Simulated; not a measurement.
# Molecular dynamics, with input and output: CH6OSn (part 1 of 3)

The run: molecular dynamics of CH6OSn. Method and program: RKS B3LYP-D4/def2-SVP.

It belongs to a series of runs on one base structure; here: dynamics from the start. Figures and captions count atoms from 1; the log counts them from 0 in places.

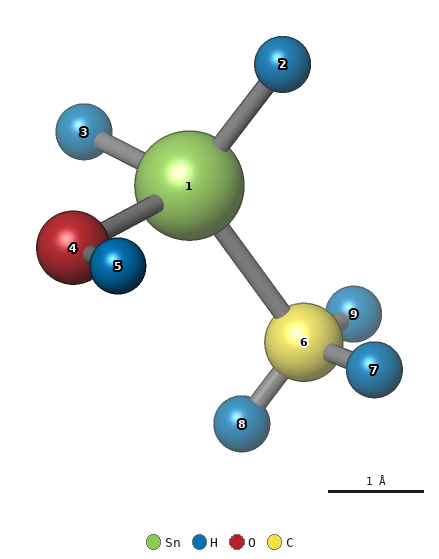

Fig. 1: The input geometry (ball-and-stick view, seen at a tilt; atoms are numbered from 1 in the order of the input). Sticks mark near contacts. Bond lengths as drawn: C–H 1.10 Å, C–Sn 2.17 Å, H–O 0.97 Å, H–Sn 1.72 to 1.73 Å and O–Sn 2.01 Å.

**Input**
```yaml
crystal:
  periodic: [false, false, false]
  atoms:
    - { symbol: Sn, position_ang: [-0.001052, -0.045048, -0.085324] }
    - { symbol: H, position_ang: [0.117314, 0.019797, 1.638593] }
    - { symbol: H, position_ang: [1.520727, 0.186435, -0.8452] }
    - { symbol: O, position_ang: [-1.036314, 1.552007, -0.720173] }
    - { symbol: H, position_ang: [-1.867216, 1.671091, -0.240233] }
    - { symbol: C, position_ang: [-0.991803, -1.852297, -0.749611] }
    - { symbol: H, position_ang: [-1.928934, -2.000295, -0.192771] }
    - { symbol: H, position_ang: [-1.216001, -1.769329, -1.823268] }
    - { symbol: H, position_ang: [-0.334521, -2.719661, -0.583513] }
basis:
  gaussian: { orbitals: def2-SVP }
hamiltonian:
  xc: b3lyp
  dispersion: d4
md:
  timestep: 0.5
  n_steps: 250
  ensemble: nvt_langevin
  temperature: 500.0
  initial_velocities: maxwell_boltzmann
  seed: 807700
  friction: 0.01
```

Run on 2 threads of Intel Xeon (Granite Rapids), 32 GiB of memory available, shared host.

Run as:
```bash
dft run input.yaml --threads 2 --pin off --max-ram 3072MiB --backend cpu --events-out ev --progress --plain --runs-dir out
```

**The program's output**
```
Engine: dft, x86_64-unknown-linux-gnu
Functional definition: B3LYP
  parameter a0 = 0.2
  parameter ax = 0.72
  parameter ac = 0.81
  exchange = (1 - a0 - ax)*slater_x + ax*b88_x + a0*exact_x
  correlation = (1 - ac)*vwn_rpa_c + ac*lyp_c
997 factors; integrals over basis functions are off by at most 3.6e-4 eV
mean field evaluation 1: about -9002.5620 eV, gradient 6.9e1 eV
mean field evaluation 2: about -8971.8252 eV, gradient 1.3e2 eV
mean field evaluation 4: about -9012.3431 eV, gradient 1.0e1 eV
mean field evaluation 8: about -9012.6053 eV, gradient 6.2e-2 eV
mean field -9012.60528976 eV, -331.2071354353 hartree, gradient 4.9e-5 eV, S^2 0.000000; 0 other end points of the search recorded, 0 dependent functions left out
the calculation of the forces begins
reference -9012.60554372 eV, -331.2071447683 hartree; 21, 21 occupied and 63, 63 virtual orbitals, 997 factors
md step     0: t =     0.00 fs  T =   444.4 K  F+E_penalty+E_count = -9012.83188016 eV  E_kin = 0.517040 eV  (24 SCF iters)
these checks for a lower state are left out or cut short: starts, cluster_reference, orbital_swaps, neighbouring_geometries, increment
997 factors; integrals over basis functions are off by at most 3.8e-4 eV
mean field evaluation 16: about -9012.5787 eV, gradient 1.2e0 eV
mean field -9012.59887274 eV, -331.2068996143 hartree, gradient 1.6e-5 eV, S^2 0.000000; 0 other end points of the search recorded, 0 dependent functions left out
the calculation of the forces begins
reference -9012.59912635 eV, -331.2069089342 hartree; 21, 21 occupied and 63, 63 virtual orbitals, 997 factors
md step     1: t =     0.50 fs  T =   433.4 K  F+E_penalty+E_count = -9012.82531879 eV  E_kin = 0.504215 eV  (28 SCF iters, 3 dispersion substeps)
[... from here on the SCF iterations and repeated set-up lines of each step are left out, up to the last step ...]
md step     2: t =     1.00 fs  T =   426.8 K  F+E_penalty+E_count = -9012.80703758 eV  E_kin = 0.496506 eV  (28 SCF iters, 3 dispersion substeps)
md step     3: t =     1.50 fs  T =   426.8 K  F+E_penalty+E_count = -9012.78127412 eV  E_kin = 0.496467 eV  (28 SCF iters, 3 dispersion substeps)
md step     4: t =     2.00 fs  T =   418.1 K  F+E_penalty+E_count = -9012.75319392 eV  E_kin = 0.486339 eV  (28 SCF iters, 3 dispersion substeps)
md step     5: t =     2.50 fs  T =   391.5 K  F+E_penalty+E_count = -9012.72963297 eV  E_kin = 0.455505 eV  (28 SCF iters, 3 dispersion substeps)
md step     6: t =     3.00 fs  T =   379.6 K  F+E_penalty+E_count = -9012.71388819 eV  E_kin = 0.441602 eV  (28 SCF iters, 3 dispersion substeps)
md step     7: t =     3.50 fs  T =   371.5 K  F+E_penalty+E_count = -9012.70420008 eV  E_kin = 0.432218 eV  (28 SCF iters, 3 dispersion substeps)
md step     8: t =     4.00 fs  T =   377.0 K  F+E_penalty+E_count = -9012.69646539 eV  E_kin = 0.438580 eV  (28 SCF iters, 3 dispersion substeps)
md step     9: t =     4.50 fs  T =   375.6 K  F+E_penalty+E_count = -9012.68684451 eV  E_kin = 0.436986 eV  (29 SCF iters, 3 dispersion substeps)
md step    10: t =     5.00 fs  T =   357.6 K  F+E_penalty+E_count = -9012.67640010 eV  E_kin = 0.416043 eV  (29 SCF iters, 3 dispersion substeps)
md step    11: t =     5.50 fs  T =   350.5 K  F+E_penalty+E_count = -9012.66391403 eV  E_kin = 0.407796 eV  (29 SCF iters, 3 dispersion substeps)
md step    12: t =     6.00 fs  T =   324.4 K  F+E_penalty+E_count = -9012.64753874 eV  E_kin = 0.377407 eV  (29 SCF iters, 3 dispersion substeps)
md step    13: t =     6.50 fs  T =   330.4 K  F+E_penalty+E_count = -9012.62825301 eV  E_kin = 0.384414 eV  (29 SCF iters, 3 dispersion substeps)
md step    14: t =     7.00 fs  T =   295.0 K  F+E_penalty+E_count = -9012.60784440 eV  E_kin = 0.343205 eV  (29 SCF iters, 3 dispersion substeps)
md step    15: t =     7.50 fs  T =   325.9 K  F+E_penalty+E_count = -9012.59070818 eV  E_kin = 0.379188 eV  (29 SCF iters, 3 dispersion substeps)
md step    16: t =     8.00 fs  T =   308.9 K  F+E_penalty+E_count = -9012.58137899 eV  E_kin = 0.359324 eV  (26 SCF iters, 3 dispersion substeps)
md step    17: t =     8.50 fs  T =   302.8 K  F+E_penalty+E_count = -9012.57968524 eV  E_kin = 0.352212 eV  (29 SCF iters, 3 dispersion substeps)
md step    18: t =     9.00 fs  T =   294.2 K  F+E_penalty+E_count = -9012.58234408 eV  E_kin = 0.342290 eV  (29 SCF iters, 3 dispersion substeps)
md step    19: t =     9.50 fs  T =   278.4 K  F+E_penalty+E_count = -9012.58799853 eV  E_kin = 0.323842 eV  (29 SCF iters, 3 dispersion substeps)
md step    20: t =    10.00 fs  T =   296.5 K  F+E_penalty+E_count = -9012.59354048 eV  E_kin = 0.344906 eV  (29 SCF iters, 3 dispersion substeps)
md step    21: t =    10.50 fs  T =   273.8 K  F+E_penalty+E_count = -9012.59214427 eV  E_kin = 0.318493 eV  (29 SCF iters, 3 dispersion substeps)
md step    22: t =    11.00 fs  T =   258.8 K  F+E_penalty+E_count = -9012.58140661 eV  E_kin = 0.301079 eV  (29 SCF iters, 3 dispersion substeps)
md step    23: t =    11.50 fs  T =   236.3 K  F+E_penalty+E_count = -9012.56345139 eV  E_kin = 0.274891 eV  (29 SCF iters, 3 dispersion substeps)
md step    24: t =    12.00 fs  T =   238.6 K  F+E_penalty+E_count = -9012.54313508 eV  E_kin = 0.277603 eV  (29 SCF iters, 3 dispersion substeps)
md step    25: t =    12.50 fs  T =   234.7 K  F+E_penalty+E_count = -9012.52461203 eV  E_kin = 0.273054 eV  (29 SCF iters, 3 dispersion substeps)
md step    26: t =    13.00 fs  T =   212.3 K  F+E_penalty+E_count = -9012.51031994 eV  E_kin = 0.247012 eV  (29 SCF iters, 3 dispersion substeps)
md step    27: t =    13.50 fs  T =   230.8 K  F+E_penalty+E_count = -9012.50385886 eV  E_kin = 0.268470 eV  (29 SCF iters, 3 dispersion substeps)
md step    28: t =    14.00 fs  T =   246.8 K  F+E_penalty+E_count = -9012.50782259 eV  E_kin = 0.287120 eV  (29 SCF iters, 3 dispersion substeps)
md step    29: t =    14.50 fs  T =   229.0 K  F+E_penalty+E_count = -9012.51853493 eV  E_kin = 0.266362 eV  (29 SCF iters, 3 dispersion substeps)
md step    30: t =    15.00 fs  T =   231.6 K  F+E_penalty+E_count = -9012.53163467 eV  E_kin = 0.269483 eV  (29 SCF iters, 3 dispersion substeps)
md step    31: t =    15.50 fs  T =   259.3 K  F+E_penalty+E_count = -9012.54336881 eV  E_kin = 0.301613 eV  (29 SCF iters, 3 dispersion substeps)
md step    32: t =    16.00 fs  T =   252.9 K  F+E_penalty+E_count = -9012.54829039 eV  E_kin = 0.294187 eV  (28 SCF iters, 3 dispersion substeps)
md step    33: t =    16.50 fs  T =   259.2 K  F+E_penalty+E_count = -9012.54584864 eV  E_kin = 0.301526 eV  (29 SCF iters, 3 dispersion substeps)
md step    34: t =    17.00 fs  T =   245.7 K  F+E_penalty+E_count = -9012.54074660 eV  E_kin = 0.285821 eV  (26 SCF iters, 3 dispersion substeps)
md step    35: t =    17.50 fs  T =   266.9 K  F+E_penalty+E_count = -9012.53857915 eV  E_kin = 0.310520 eV  (28 SCF iters, 3 dispersion substeps)
md step    36: t =    18.00 fs  T =   281.0 K  F+E_penalty+E_count = -9012.54036685 eV  E_kin = 0.326887 eV  (28 SCF iters, 3 dispersion substeps)
md step    37: t =    18.50 fs  T =   272.9 K  F+E_penalty+E_count = -9012.54584486 eV  E_kin = 0.317501 eV  (28 SCF iters, 3 dispersion substeps)
md step    38: t =    19.00 fs  T =   288.2 K  F+E_penalty+E_count = -9012.55422842 eV  E_kin = 0.335251 eV  (28 SCF iters, 3 dispersion substeps)
md step    39: t =    19.50 fs  T =   281.5 K  F+E_penalty+E_count = -9012.56302291 eV  E_kin = 0.327483 eV  (28 SCF iters, 3 dispersion substeps)
md step    40: t =    20.00 fs  T =   295.9 K  F+E_penalty+E_count = -9012.56950670 eV  E_kin = 0.344232 eV  (28 SCF iters, 3 dispersion substeps)
md step    41: t =    20.50 fs  T =   284.5 K  F+E_penalty+E_count = -9012.57098185 eV  E_kin = 0.330984 eV  (28 SCF iters, 3 dispersion substeps)
md step    42: t =    21.00 fs  T =   284.6 K  F+E_penalty+E_count = -9012.56481500 eV  E_kin = 0.331066 eV  (28 SCF iters, 3 dispersion substeps)
md step    43: t =    21.50 fs  T =   300.0 K  F+E_penalty+E_count = -9012.54971470 eV  E_kin = 0.349011 eV  (28 SCF iters, 3 dispersion substeps)
md step    44: t =    22.00 fs  T =   287.4 K  F+E_penalty+E_count = -9012.53006854 eV  E_kin = 0.334294 eV  (28 SCF iters, 3 dispersion substeps)
md step    45: t =    22.50 fs  T =   279.2 K  F+E_penalty+E_count = -9012.51179083 eV  E_kin = 0.324836 eV  (28 SCF iters, 3 dispersion substeps)
md step    46: t =    23.00 fs  T =   281.3 K  F+E_penalty+E_count = -9012.49825608 eV  E_kin = 0.327241 eV  (28 SCF iters, 3 dispersion substeps)
md step    47: t =    23.50 fs  T =   262.7 K  F+E_penalty+E_count = -9012.49087964 eV  E_kin = 0.305667 eV  (28 SCF iters, 3 dispersion substeps)
md step    48: t =    24.00 fs  T =   284.5 K  F+E_penalty+E_count = -9012.49055221 eV  E_kin = 0.330983 eV  (28 SCF iters, 3 dispersion substeps)
md step    49: t =    24.50 fs  T =   308.5 K  F+E_penalty+E_count = -9012.49670916 eV  E_kin = 0.358886 eV  (28 SCF iters, 3 dispersion substeps)
md step    50: t =    25.00 fs  T =   320.1 K  F+E_penalty+E_count = -9012.50458560 eV  E_kin = 0.372379 eV  (29 SCF iters, 3 dispersion substeps)
md step    51: t =    25.50 fs  T =   323.6 K  F+E_penalty+E_count = -9012.50826343 eV  E_kin = 0.376444 eV  (28 SCF iters, 3 dispersion substeps)
md step    52: t =    26.00 fs  T =   337.6 K  F+E_penalty+E_count = -9012.50782826 eV  E_kin = 0.392792 eV  (29 SCF iters, 3 dispersion substeps)
md step    53: t =    26.50 fs  T =   350.1 K  F+E_penalty+E_count = -9012.50528891 eV  E_kin = 0.407294 eV  (25 SCF iters, 3 dispersion substeps)
md step    54: t =    27.00 fs  T =   331.2 K  F+E_penalty+E_count = -9012.49917992 eV  E_kin = 0.385352 eV  (30 SCF iters, 3 dispersion substeps)
md step    55: t =    27.50 fs  T =   306.1 K  F+E_penalty+E_count = -9012.49211337 eV  E_kin = 0.356075 eV  (30 SCF iters, 3 dispersion substeps)
md step    56: t =    28.00 fs  T =   301.4 K  F+E_penalty+E_count = -9012.48870156 eV  E_kin = 0.350586 eV  (30 SCF iters, 3 dispersion substeps)
md step    57: t =    28.50 fs  T =   304.4 K  F+E_penalty+E_count = -9012.49029477 eV  E_kin = 0.354162 eV  (30 SCF iters, 3 dispersion substeps)
md step    58: t =    29.00 fs  T =   286.9 K  F+E_penalty+E_count = -9012.49818648 eV  E_kin = 0.333775 eV  (29 SCF iters, 3 dispersion substeps)
md step    59: t =    29.50 fs  T =   292.6 K  F+E_penalty+E_count = -9012.51239049 eV  E_kin = 0.340415 eV  (29 SCF iters, 3 dispersion substeps)
md step    60: t =    30.00 fs  T =   324.7 K  F+E_penalty+E_count = -9012.52962351 eV  E_kin = 0.377766 eV  (29 SCF iters, 3 dispersion substeps)
md step    61: t =    30.50 fs  T =   348.2 K  F+E_penalty+E_count = -9012.54417003 eV  E_kin = 0.405075 eV  (29 SCF iters, 3 dispersion substeps)
md step    62: t =    31.00 fs  T =   379.3 K  F+E_penalty+E_count = -9012.55214624 eV  E_kin = 0.441260 eV  (29 SCF iters, 3 dispersion substeps)
md step    63: t =    31.50 fs  T =   377.7 K  F+E_penalty+E_count = -9012.55258786 eV  E_kin = 0.439423 eV  (28 SCF iters, 3 dispersion substeps)
md step    64: t =    32.00 fs  T =   391.2 K  F+E_penalty+E_count = -9012.54554527 eV  E_kin = 0.455063 eV  (28 SCF iters, 3 dispersion substeps)
md step    65: t =    32.50 fs  T =   418.9 K  F+E_penalty+E_count = -9012.53273122 eV  E_kin = 0.487308 eV  (28 SCF iters, 3 dispersion substeps)
md step    66: t =    33.00 fs  T =   403.2 K  F+E_penalty+E_count = -9012.51812923 eV  E_kin = 0.469058 eV  (28 SCF iters, 3 dispersion substeps)
md step    67: t =    33.50 fs  T =   380.5 K  F+E_penalty+E_count = -9012.50854803 eV  E_kin = 0.442599 eV  (28 SCF iters, 3 dispersion substeps)
md step    68: t =    34.00 fs  T =   377.4 K  F+E_penalty+E_count = -9012.50956641 eV  E_kin = 0.439076 eV  (28 SCF iters, 3 dispersion substeps)
md step    69: t =    34.50 fs  T =   365.8 K  F+E_penalty+E_count = -9012.52292954 eV  E_kin = 0.425547 eV  (28 SCF iters, 3 dispersion substeps)
md step    70: t =    35.00 fs  T =   399.6 K  F+E_penalty+E_count = -9012.54568466 eV  E_kin = 0.464918 eV  (28 SCF iters, 3 dispersion substeps)
md step    71: t =    35.50 fs  T =   408.9 K  F+E_penalty+E_count = -9012.56968588 eV  E_kin = 0.475686 eV  (25 SCF iters, 3 dispersion substeps)
md step    72: t =    36.00 fs  T =   389.8 K  F+E_penalty+E_count = -9012.58726161 eV  E_kin = 0.453428 eV  (28 SCF iters, 3 dispersion substeps)
md step    73: t =    36.50 fs  T =   380.7 K  F+E_penalty+E_count = -9012.59415782 eV  E_kin = 0.442909 eV  (28 SCF iters, 3 dispersion substeps)
md step    74: t =    37.00 fs  T =   399.2 K  F+E_penalty+E_count = -9012.58449580 eV  E_kin = 0.464401 eV  (28 SCF iters, 3 dispersion substeps)
md step    75: t =    37.50 fs  T =   378.5 K  F+E_penalty+E_count = -9012.55695666 eV  E_kin = 0.440331 eV  (28 SCF iters, 3 dispersion substeps)
md step    76: t =    38.00 fs  T =   334.1 K  F+E_penalty+E_count = -9012.52350599 eV  E_kin = 0.388657 eV  (28 SCF iters, 3 dispersion substeps)
md step    77: t =    38.50 fs  T =   321.4 K  F+E_penalty+E_count = -9012.49261681 eV  E_kin = 0.373945 eV  (28 SCF iters, 3 dispersion substeps)
md step    78: t =    39.00 fs  T =   285.1 K  F+E_penalty+E_count = -9012.46821834 eV  E_kin = 0.331646 eV  (29 SCF iters, 3 dispersion substeps)
md step    79: t =    39.50 fs  T =   282.1 K  F+E_penalty+E_count = -9012.45750841 eV  E_kin = 0.328205 eV  (29 SCF iters, 3 dispersion substeps)
md step    80: t =    40.00 fs  T =   298.0 K  F+E_penalty+E_count = -9012.46145815 eV  E_kin = 0.346619 eV  (29 SCF iters, 3 dispersion substeps)
md step    81: t =    40.50 fs  T =   293.4 K  F+E_penalty+E_count = -9012.47437288 eV  E_kin = 0.341289 eV  (29 SCF iters, 3 dispersion substeps)
md step    82: t =    41.00 fs  T =   329.6 K  F+E_penalty+E_count = -9012.49140135 eV  E_kin = 0.383482 eV  (29 SCF iters, 3 dispersion substeps)
md step    83: t =    41.50 fs  T =   338.8 K  F+E_penalty+E_count = -9012.50820988 eV  E_kin = 0.394110 eV  (28 SCF iters, 3 dispersion substeps)
md step    84: t =    42.00 fs  T =   349.5 K  F+E_penalty+E_count = -9012.51839295 eV  E_kin = 0.406592 eV  (28 SCF iters, 3 dispersion substeps)
md step    85: t =    42.50 fs  T =   364.1 K  F+E_penalty+E_count = -9012.51831881 eV  E_kin = 0.423553 eV  (28 SCF iters, 3 dispersion substeps)
md step    86: t =    43.00 fs  T =   366.7 K  F+E_penalty+E_count = -9012.50803031 eV  E_kin = 0.426611 eV  (28 SCF iters, 3 dispersion substeps)
md step    87: t =    43.50 fs  T =   343.1 K  F+E_penalty+E_count = -9012.49025784 eV  E_kin = 0.399114 eV  (28 SCF iters, 3 dispersion substeps)
md step    88: t =    44.00 fs  T =   352.5 K  F+E_penalty+E_count = -9012.47208892 eV  E_kin = 0.410113 eV  (29 SCF iters, 3 dispersion substeps)
md step    89: t =    44.50 fs  T =   329.4 K  F+E_penalty+E_count = -9012.46339760 eV  E_kin = 0.383233 eV  (25 SCF iters, 3 dispersion substeps)
md step    90: t =    45.00 fs  T =   318.6 K  F+E_penalty+E_count = -9012.46783040 eV  E_kin = 0.370678 eV  (29 SCF iters, 3 dispersion substeps)
md step    91: t =    45.50 fs  T =   331.6 K  F+E_penalty+E_count = -9012.48559359 eV  E_kin = 0.385821 eV  (29 SCF iters, 3 dispersion substeps)
md step    92: t =    46.00 fs  T =   354.8 K  F+E_penalty+E_count = -9012.51093290 eV  E_kin = 0.412752 eV  (29 SCF iters, 3 dispersion substeps)
md step    93: t =    46.50 fs  T =   368.7 K  F+E_penalty+E_count = -9012.53472673 eV  E_kin = 0.428946 eV  (29 SCF iters, 3 dispersion substeps)
md step    94: t =    47.00 fs  T =   394.5 K  F+E_penalty+E_count = -9012.54759639 eV  E_kin = 0.458948 eV  (29 SCF iters, 3 dispersion substeps)
md step    95: t =    47.50 fs  T =   400.9 K  F+E_penalty+E_count = -9012.54028308 eV  E_kin = 0.466358 eV  (29 SCF iters, 3 dispersion substeps)
md step    96: t =    48.00 fs  T =   363.8 K  F+E_penalty+E_count = -9012.51260061 eV  E_kin = 0.423262 eV  (29 SCF iters, 3 dispersion substeps)
md step    97: t =    48.50 fs  T =   347.4 K  F+E_penalty+E_count = -9012.47681038 eV  E_kin = 0.404158 eV  (28 SCF iters, 3 dispersion substeps)
md step    98: t =    49.00 fs  T =   329.7 K  F+E_penalty+E_count = -9012.44459774 eV  E_kin = 0.383547 eV  (29 SCF iters, 3 dispersion substeps)
md step    99: t =    49.50 fs  T =   316.7 K  F+E_penalty+E_count = -9012.42791356 eV  E_kin = 0.368403 eV  (29 SCF iters, 3 dispersion substeps)
md step   100: t =    50.00 fs  T =   332.8 K  F+E_penalty+E_count = -9012.43549157 eV  E_kin = 0.387160 eV  (29 SCF iters, 3 dispersion substeps)
md step   101: t =    50.50 fs  T =   341.1 K  F+E_penalty+E_count = -9012.46376078 eV  E_kin = 0.396766 eV  (29 SCF iters, 3 dispersion substeps)
md step   102: t =    51.00 fs  T =   396.8 K  F+E_penalty+E_count = -9012.50552483 eV  E_kin = 0.461625 eV  (29 SCF iters, 3 dispersion substeps)
md step   103: t =    51.50 fs  T =   439.8 K  F+E_penalty+E_count = -9012.54972682 eV  E_kin = 0.511583 eV  (28 SCF iters, 3 dispersion substeps)
md step   104: t =    52.00 fs  T =   477.5 K  F+E_penalty+E_count = -9012.58838144 eV  E_kin = 0.555519 eV  (29 SCF iters, 3 dispersion substeps)
md step   105: t =    52.50 fs  T =   500.9 K  F+E_penalty+E_count = -9012.61848673 eV  E_kin = 0.582752 eV  (28 SCF iters, 3 dispersion substeps)
md step   106: t =    53.00 fs  T =   521.5 K  F+E_penalty+E_count = -9012.63658000 eV  E_kin = 0.606631 eV  (28 SCF iters, 3 dispersion substeps)
```

The B3LYP-D4/def2-SVP dynamics run behind this (9 atoms in its input) took 5 min on 2 threads of Intel Xeon 6975P-C (Granite Rapids). The machine was shared with other jobs. The program was a development build.
